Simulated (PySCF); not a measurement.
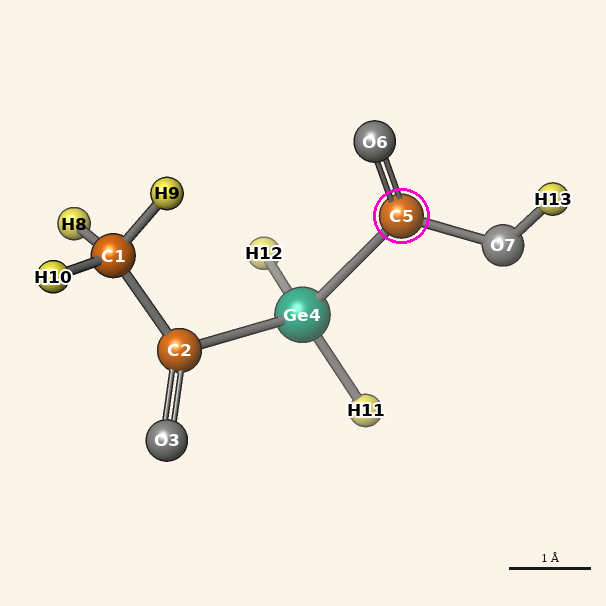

Orthographic view. Atoms fade into the background with distance from the viewer. Geometry: an end point of a reaction path computed with GFN2-xTB.

Question: Which atoms are bonded to the circled atom?

Answer: The circled atom is C5; it is bonded to Ge4, O6, O7.

Question: Of C1 and H8, which is nearer the viewer?

Answer: C1; the bond to H8 points away from the viewer, so it looks shorter than its 1.09 Å.

Question: Which atom is farthest from the viewer?

Answer: H12, 2.2 Å behind the mean position.

Question: Which two atoms are farthest apart in space?

Answer: H10 and H13, 6.38 Å.

The PBE0/pcSseg-1 NMR shielding run behind this (13 atoms in its input) took 58 s of wall time on one thread (processor not recorded).
